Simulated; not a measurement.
# CO on a two-dimensional sheet of Si of the honeycomb type: a line through a two-coordinate scan

How does the energy of CO on a two-dimensional sheet of Si of the honeycomb type (8 atoms of substrate and one adsorbate in a 2 × 2 cell) vary with tilt of the C9-O10 axis from the surface normal, at height of C9 above the plane of Si1 = 1.44 Å?

Program: an electronic-structure code. Level of theory: DFT PBE+D3(BJ), scalar-relativistic, plane waves, PAW. These are calculated values, not measurements.

15 further runs of the same task are left out: 15 set aside as unsound or not needed. Runs told in other sessions of the task aren't counted.

## 1. The starting structure

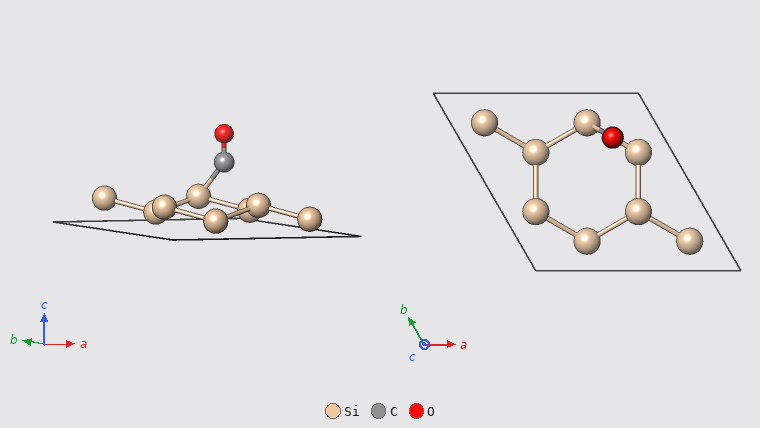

The starting structure, seen from the side (left, normal up) and from above (right) (silicon light orange, carbon grey, oxygen red; 1×1 surface cells, with atoms on the cell's edges repeated; the outline under the slab is one cell, and the vacuum is left out).

Structure file:

```
Si C O
1.0
     7.69505    0.00000    0.00000
    -3.84753    6.66411    0.00000
     0.00000    0.00000   18.47080
Si C O
8 1 1
Direct
  0.16667 0.33333 0.24205
  0.16667 0.83333 0.24205
  0.66667 0.33333 0.24205
  0.66667 0.83333 0.24205
  0.33333 0.16667 0.21656
  0.33333 0.66667 0.21656
  0.83333 0.16667 0.21656
  0.83333 0.66667 0.21656
  0.75000 0.75000 0.32001
  0.75000 0.75000 0.38281
```

This is the geometry of the first run shown, built on a cell relaxed beforehand with the same method.

## 2. Plan of the line

Atoms count from 1 in the order of the input.

CO stands on one site of a rigid substrate while its tilt and height are varied at a fixed bond length.

- tilt of the C9-O10 axis from the surface normal: 7 values from 0 to 90 °
- height of C9 above the plane of Si1: 6 values from 1.22 to 2.77 Å

Nothing else is relaxed. Points are written as (first, second).

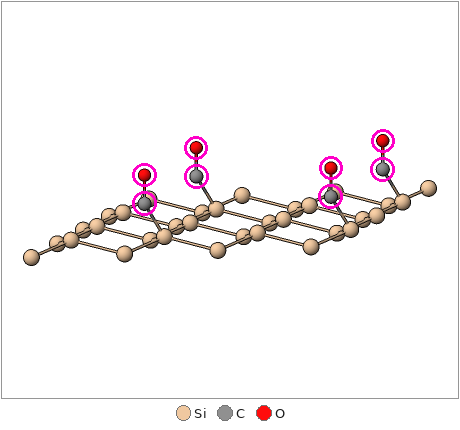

The geometry at (0°, 1.44 Å). Rings mark the moved atoms.

## 3. The run at (0°, 1.44 Å)

A dipole layer in the vacuum cancels the field that periodic copies would set up if the slab's two faces differ.

File input.yaml:

```yaml
crystal:
  lattice:
    - [7.6950509516, 0.0, 0.0]
    - [-3.8475254758, 6.6641096075, 0.0]
    - [0.0, 0.0, 18.4707979121]
  atoms:
    - { symbol: Si, position: [0.1666666667, 0.3333333333, 0.2420468208] }
    - { symbol: Si, position: [0.1666666667, 0.8333333333, 0.2420468208] }
    - { symbol: Si, position: [0.6666666667, 0.3333333333, 0.2420468208] }
    - { symbol: Si, position: [0.6666666667, 0.8333333333, 0.2420468208] }
    - { symbol: Si, position: [0.3333333333, 0.1666666667, 0.2165580512] }
    - { symbol: Si, position: [0.3333333333, 0.6666666667, 0.2165580512] }
    - { symbol: Si, position: [0.8333333333, 0.1666666667, 0.2165580512] }
    - { symbol: Si, position: [0.8333333333, 0.6666666667, 0.2165580512] }
    - { symbol: C, position: [0.75, 0.75, 0.3200077192] }
    - { symbol: O, position: [0.75, 0.75, 0.3828095541] }
basis:
  ecutwfc: 420
kpoints:
  mp_grid: { grid: [6, 6, 1] }
hamiltonian:
  xc: pbe
  pseudopotentials: { kind: paw, paw: { folder: soft_1 } }
  dispersion: d3bj
scf:
  occupations: { method: gaussian, width: 0.1 }
output:
  forces: true
  eigenvalues: true
efield:
  axis: 3
  dipole_correction: true
  ramp_width: 0.04
```

Launch:

```console
$ dft run input.yaml --threads 1 --pin off --max-ram 3072MiB --backend cpu --events-out ev --progress --plain --runs-dir out
```

Output, shortened:

```text
Warning: RAYON_NUM_THREADS=1 ignored (pool sized by the plan → 1); use --threads N
[...]
Pseudopotentials: kind: paw
Pseudopotential: Si, paw, valence charge 4, recommended cutoff 420 eV (normal), <dir>
Pseudopotential: C, paw, valence charge 4, recommended cutoff 420 eV (normal), <dir>
Pseudopotential: O, paw, valence charge 6, recommended cutoff 420 eV (normal), <dir>
Functional definition: PBE
[...]
Crystal: 10 atoms, lattice volume = 947.195 Å³
Basis set: ecut = 420 eV, 18439 PW (Γ), exchange–correlation on 108×108×250 points (8 copies of the dense FFT grid, shifted against one another)
Bands: 31, of which v1, the nominal top of the filled ones, is band 21 counted from 1 (20 counted from 0)
Symmetry: 2 space group operations
Space group: Cm (ITA 8), of the structure as read, at distance tolerance 9.8e-5 Å
k-points: 13 of 36 (time reversal used)
[...]
SCF iter   1: F=—  HF=-5901.257230 eV  |F-HF|=—  |Δ(HF+E_count)|=         —  Δρ=3.02e-2  dr2=1.05e1  ethr=3.10e-3  p=0.000 e·Å  D=3.06e-8 V/Å  ΔV_dip=-0.00 eV  dr2_dipole=2.74e-1  V_vac-E_F(+/−)=6.27/6.27 eV  ⟨swp⟩=14.5  Hψ=3256  notcnv=0
[...]
SCF iter  10: F=-5898.739672 eV  HF=-5898.739672 eV  |F-HF|=9.37e-8  |Δ(HF+E_count)|=   1.34e-7  Δρ=1.01e-6  dr2=1.25e-8  ethr=2.38e-10  p=-0.124 e·Å  D=-2.37e-2 V/Å  ΔV_dip=0.44 eV  dr2_dipole=1.08e-11  V_vac-E_F(+/−)=5.04/4.60 eV  ⟨swp⟩=18.8  Hψ=2949  notcnv=0
[...]
SCF converged after 10 iterations
Free energy (F): -5898.739672 eV
[...]
E sigma→0 (E₀):  -5898.729550 eV
Entropy (-TS):   -0.020244 eV (-2.024 meV/atom)
Fermi energy:    -2.698506 eV
Dipole field:    D = -0.023698 V/Å  (p = -0.124049 e·Å, saw-weighted, corrected)
Work function:   Φ+ = 5.0370 eV   Φ− = 4.5993 eV
Levels:          The Fermi level and band energies are counted from a zero that moves with the ramp; work functions are not
[...]
--- Forces (eV/Å), atoms counted from 1 ---
  atom   1  Si     0.01137450    -0.00656707     0.07446329
  atom   2  Si     0.39606110     0.15084055     0.01961875
  atom   3  Si     0.06739881    -0.41841925     0.01961875
  atom   4  Si    -0.84992192     0.49070265    -1.02340610
  atom   5  Si     0.03038668    -0.01754376    -0.07644093
  atom   6  Si    -0.60278537    -0.29262438    -0.23182929
  atom   7  Si    -0.04797254     0.66833963    -0.23182929
  atom   8  Si     0.69201194    -0.39953328    -0.11145675
[...]
--- Band table (eV; the first three rows and the last of 13) ---
[...]
```

Wall time 43 s (1 thread of AMD EPYC 7R43 (Zen 3), shared host); peak memory 0.92 GiB.

This gives work function 5.04 eV (top face), 4.60 eV (bottom face); dipole along +c -0.124 e·Å per cell.

## 4. Changing settings: dr2_threshold 1.0e-09, ecutwfc left out

input.yaml: that of step 3 with these lines changed.

```diff
@@ -16,4 +16,2 @@
     - { symbol: O, position: [0.75, 0.75, 0.3828095541] }
-basis:
-  ecutwfc: 420
 kpoints:
@@ -26,2 +24,3 @@
   occupations: { method: gaussian, width: 0.1 }
+  convergence: { dr2_threshold: 1.0e-09 }
 output:
```

Launch:

```console
$ dft run input.yaml --threads 1 --pin off --max-ram 3072MiB --backend cpu --events-out ev --progress --plain --runs-dir out
```

Output:

```text
Warning: RAYON_NUM_THREADS=1 ignored (pool sized by the plan → 1); use --threads N
Engine: dft, x86_64-unknown-linux-gnu
[... 5 set-up lines as earlier in the session ...]
  parameter kappa = 0.804
  parameter beta = 0.06672455060314922
  exchange = pbe_x(kappa = kappa, mu = beta*pi^2/3)
  correlation = pbe_c(beta = beta)
Crystal: 10 atoms, lattice volume = 947.195 Å³
Basis set: ecut = 420 eV, 18439 PW (Γ), exchange–correlation on 108×108×250 points (8 copies of the dense FFT grid, shifted against one another)
Bands: 31, of which v1, the nominal top of the filled ones, is band 21 counted from 1 (20 counted from 0)
[... 2 set-up lines as earlier in the session ...]
k-points: 13 of 36 (time reversal used)
Non-local potential: Si, projectors of the file, l = 0: 2, l = 1: 2, l = 2: 1
Non-local potential: C, projectors of the file, l = 0: 2, l = 1: 2, l = 2: 1
Non-local potential: O, projectors of the file, l = 0: 2, l = 1: 2, l = 2: 1
PAW form: soft (Blöchl's): semilocal exchange-correlation on the pseudo side does not see the compensation charge
PAW one-centre angular grid: Si, 110 points (default); XC on 64 Gauss nodes
PAW one-centre angular grid: C, 110 points (default); XC on 64 Gauss nodes
PAW one-centre angular grid: O, 110 points (default); XC on 64 Gauss nodes
Initial density: superposition of atomic densities (neutral atoms: chi_scale 0, normalization atom)
Initial wavefunctions: pseudopotential atomic-orbital guess
Functional: x = pbe(κ = 0.804, μ = 0.2195149727645171), c = pbe(β = 0.06672455060314922)
SCF iter   1: F=—  HF=-5901.257230 eV  |F-HF|=—  |Δ(HF+E_count)|=         —  Δρ=3.02e-2  dr2=1.05e1  ethr=3.10e-3  p=0.000 e·Å  D=3.06e-8 V/Å  ΔV_dip=-0.00 eV  dr2_dipole=2.74e-1  V_vac-E_F(+/−)=6.27/6.27 eV  ⟨swp⟩=14.5  Hψ=3256  notcnv=0
efield: sawtooth ramp at fractional position 0.7797 (placed from the atoms, in the widest stretch of the axis that holds none; the zero of the levels goes with the place), width 0.0400; the density the first Hamiltonian is built on has a dipole p = 0.000 e·Å; the dipole correction subtracts the counter field D = 3.06e-8 V/Å, which shifts the + side's vacuum level by -0.00 eV against the − side's; the planar-averaged density in the ramp window peaks in size at 1.5e-7 e/Å³
preconditioner: auto → LDOS  [metal: Δε(μ)=0.044 eV  Ē_g=8.063 eV  σ=0.100 eV  W_gap=0.24  n_scr=50 (ndim 8)  ℏωp=7.6 eV  f_vac=0.667  D(μ)=3.84/eV (n_scr^D=4)  β→1.0]
SCF iter   2: F=—  HF=-5898.863357 eV  |F-HF|=—  |Δ(HF+E_count)|=    2.39e0  Δρ=9.60e-3  dr2=9.85e-1  ethr=3.10e-3  p=-0.074 e·Å  D=-1.42e-2 V/Å  ΔV_dip=0.26 eV  dr2_dipole=9.80e-4  V_vac-E_F(+/−)=4.67/4.41 eV  ⟨swp⟩=5.3  Hψ=1258  notcnv=0  defer=38
SCF iter   3: F=—  HF=-5898.772109 eV  |F-HF|=—  |Δ(HF+E_count)|=   9.12e-2  Δρ=3.07e-3  dr2=2.24e-1  ethr=2.35e-3  p=-0.068 e·Å  D=-1.31e-2 V/Å  ΔV_dip=0.24 eV  dr2_dipole=2.00e-2  V_vac-E_F(+/−)=5.02/4.78 eV  ⟨swp⟩=4.3  Hψ=953  notcnv=0  defer=31
SCF iter   4: F=—  HF=-5898.739913 eV  |F-HF|=—  |Δ(HF+E_count)|=   3.22e-2  Δρ=1.13e-3  dr2=1.72e-2  ethr=5.33e-4  p=-0.120 e·Å  D=-2.29e-2 V/Å  ΔV_dip=0.42 eV  dr2_dipole=2.15e-6  V_vac-E_F(+/−)=5.06/4.63 eV  ⟨swp⟩=3.1  Hψ=648  notcnv=0  defer=31
SCF iter   5: F=—  HF=-5898.739299 eV  |F-HF|=—  |Δ(HF+E_count)|=   6.14e-4  Δρ=3.53e-4  dr2=1.95e-3  ethr=4.09e-5  p=-0.118 e·Å  D=-2.26e-2 V/Å  ΔV_dip=0.42 eV  dr2_dipole=1.12e-4  V_vac-E_F(+/−)=5.03/4.61 eV  ⟨swp⟩=2.2  Hψ=599  notcnv=0  defer=31
SCF iter   6: F=—  HF=-5898.739758 eV  |F-HF|=—  |Δ(HF+E_count)|=   4.59e-4  Δρ=1.10e-4  dr2=2.83e-4  ethr=4.65e-6  p=-0.124 e·Å  D=-2.36e-2 V/Å  ΔV_dip=0.44 eV  dr2_dipole=1.95e-7  V_vac-E_F(+/−)=5.03/4.60 eV  ⟨swp⟩=2.7  Hψ=634  notcnv=0  defer=31
SCF iter   7: F=—  HF=-5898.739798 eV  |F-HF|=—  |Δ(HF+E_count)|=   4.00e-5  Δρ=3.66e-5  dr2=2.97e-5  ethr=6.73e-7  p=-0.124 e·Å  D=-2.37e-2 V/Å  ΔV_dip=0.44 eV  dr2_dipole=1.95e-8  V_vac-E_F(+/−)=5.04/4.60 eV  ⟨swp⟩=2.1  Hψ=546  notcnv=0  defer=31
SCF iter   8: F=—  HF=-5898.739771 eV  |F-HF|=—  |Δ(HF+E_count)|=   2.77e-5  Δρ=1.14e-5  dr2=2.69e-6  ethr=7.06e-8  p=-0.124 e·Å  D=-2.37e-2 V/Å  ΔV_dip=0.44 eV  dr2_dipole=1.25e-8  V_vac-E_F(+/−)=5.04/4.60 eV  ⟨swp⟩=2.2  Hψ=562  notcnv=0  defer=31
SCF iter   9: F=—  HF=-5898.739672 eV  |F-HF|=—  |Δ(HF+E_count)|=   9.87e-5  Δρ=2.66e-6  dr2=1.27e-7  ethr=6.41e-9  p=-0.124 e·Å  D=-2.37e-2 V/Å  ΔV_dip=0.44 eV  dr2_dipole=1.99e-9  V_vac-E_F(+/−)=5.04/4.60 eV  ⟨swp⟩=2.1  Hψ=602  notcnv=0  defer=31
SCF iter  10: F=—  HF=-5898.739672 eV  |F-HF|=—  |Δ(HF+E_count)|=   1.34e-7  Δρ=1.02e-6  dr2=1.30e-8  ethr=3.03e-10  p=-0.124 e·Å  D=-2.37e-2 V/Å  ΔV_dip=0.44 eV  dr2_dipole=5.63e-12  V_vac-E_F(+/−)=5.04/4.60 eV  ⟨swp⟩=2.3  Hψ=649  notcnv=0  defer=31
SCF iter  11: F=—  HF=-5898.739672 eV  |F-HF|=—  |Δ(HF+E_count)|=   5.19e-8  Δρ=4.04e-7  dr2=1.75e-9  ethr=3.09e-11  p=-0.124 e·Å  D=-2.37e-2 V/Å  ΔV_dip=0.44 eV  dr2_dipole=9.16e-12  V_vac-E_F(+/−)=5.04/4.60 eV  ⟨swp⟩=2.7  Hψ=651  notcnv=0  defer=31
SCF iter  12: F=-5898.739672 eV  HF=-5898.739672 eV  |F-HF|=6.99e-9  |Δ(HF+E_count)|=   4.04e-8  Δρ=1.10e-7  dr2=1.77e-10  ethr=2.38e-12  p=-0.124 e·Å  D=-2.37e-2 V/Å  ΔV_dip=0.44 eV  dr2_dipole=1.78e-13  V_vac-E_F(+/−)=5.04/4.60 eV  ⟨swp⟩=18.9  Hψ=2860  notcnv=0
SCF 1 converged in 12 iterations: F = -5898.739672 eV  dr2 = 1.77e-10
SCF converged after 12 iterations
Free energy (F): -5898.739672 eV
Harris-Foulkes:  -5898.739672 eV  (|F-HF|=6.99e-9)
Internal energy: -5898.719428 eV  (E = F + TS)
E sigma→0 (E₀):  -5898.729550 eV
Entropy (-TS):   -0.020244 eV (-2.024 meV/atom)
Fermi energy:    -2.698524 eV
Dipole field:    D = -0.023698 V/Å  (p = -0.124050 e·Å, saw-weighted, corrected)
Work function:   Φ+ = 5.0370 eV   Φ− = 4.5993 eV
Levels:          The Fermi level and band energies are counted from a zero that moves with the ramp; work functions are not
--- Per-component energies (eV) ---
  E_band       = -378.585655
  E_kinetic    = 570.424210
  E_local      = -7253.958593  (includes V_loc(G=0)·N_el)
  E_nonlocal   = 262.072791
  E_hartree    = 3313.095601
  E_xc         = -561.980368
  E_vxc        = -519.451444  (∫ρ·V_xc dr)
  E_paw        = -4354.633502  (= ΣΔE_a)
  E_vpaw       = -63.136185  (= ΣTr[D̂ρ^β])
  E_aug_tail   = 0.001093  (compensation charges beyond the density's cutoff)
  E_efield     = 0.001470  (sawtooth field / dipole correction)
  E_vefield    = -0.729009  (∫n·V_field dr)
  E_ewald      = 2127.876678
  E_disp       = -1.618807  (pairwise vdW)
  E_smearing   = -0.020244  (= −TS)
  E_closure    = 0.000000  (closes the sum)
  Σ components = -5898.739672   (vs F -5898.739672, Δ=0.00e0)
--- Forces (eV/Å), atoms counted from 1 ---
  atom   1  Si     0.01137881    -0.00656956     0.07446052
  atom   2  Si     0.39604354     0.15087013     0.01962421
  atom   3  Si     0.06736441    -0.41841883     0.01962421
  atom   4  Si    -0.84987984     0.49067835    -1.02339472
  atom   5  Si     0.03038955    -0.01754542    -0.07643314
  atom   6  Si    -0.60276193    -0.29264333    -0.23183759
  atom   7  Si    -0.04794441     0.66832881    -0.23183759
  atom   8  Si     0.69197375    -0.39951123    -0.11143467
  atom   9  C     -0.43940379     0.25368990    -0.64785598
  atom  10  O      0.74283503    -0.42887600     2.20908181
  max |Σ_I F_I| component: 4.88e-6 eV/Å
--- Band table (eV; the first three rows and the last of 13) ---
  k-point 0: bands = ["-26.2961", "-15.2010", "-13.1378", "-11.8199", "-11.5720", "-11.0574", "-10.3646", "-10.2416", "-10.2294", "-9.1516", "-9.0675", "-8.1540", "-5.6949", "-5.4415", "-5.3609", "-4.9573", "-4.0943", "-3.9863", "-3.9449", "-3.7359", "-2.8552", "-2.6762", "-2.6511", "-1.8945", "-1.8349", "-1.6394", "-0.9878", "-0.4406", "-0.4372", "0.2082", "0.8440"]
  k-point 1: bands = ["-26.2961", "-15.1819", "-13.1372", "-11.8896", "-11.7820", "-11.1441", "-10.3656", "-10.1234", "-9.7965", "-9.1183", "-8.9760", "-8.0938", "-5.8207", "-5.7872", "-5.4805", "-5.0349", "-4.5775", "-4.1438", "-4.0605", "-3.8856", "-2.8511", "-2.6867", "-2.2377", "-1.8022", "-1.3640", "-1.0988", "-0.7149", "-0.4121", "-0.2052", "0.4636", "0.7826"]
  k-point 2: bands = ["-26.2961", "-15.1419", "-13.1253", "-12.2149", "-11.9167", "-11.1916", "-10.2485", "-9.9032", "-9.5042", "-8.9789", "-8.4706", "-7.8673", "-6.4107", "-6.3138", "-5.9131", "-5.2643", "-4.9723", "-4.4973", "-4.1797", "-4.0643", "-2.7560", "-2.5363", "-1.8467", "-1.4862", "-0.8145", "-0.5789", "-0.2319", "0.1529", "0.4611", "0.6987", "1.2491"]
  k-point 12: bands = ["-26.2961", "-15.1073", "-13.1794", "-12.5078", "-11.7965", "-11.0761", "-10.1418", "-9.4110", "-9.3493", "-9.3217", "-8.7983", "-7.1335", "-6.8382", "-6.6884", "-6.2603", "-5.1363", "-4.9404", "-4.8083", "-4.5066", "-3.8523", "-2.7595", "-1.6882", "-1.6283", "-1.1332", "-1.0911", "-0.8635", "-0.5839", "0.0952", "0.9264", "1.6197", "1.6902"]
```

Run time: 45 s. Hardware: 1 thread of AMD EPYC 7R43 (Zen 3), shared host; peak memory 0.92 GiB.

| run | ending | energy change | gap (eV) | force (eV/Å) | cycles | time |
| --- | --- | --- | --- | --- | --- | --- |
| step 3 | converged | 0 | 0.00 | 2.37 | 10 | 43 s |
| variant | converged | 0.0 meV/atom | 0.00 | 2.37 | 12 | 45 s |

The changed convergence setting doesn't alter the result here (within 0.5 meV/atom). Cost: 12 SCF cycles against 10.

[end of part 1 of 2]
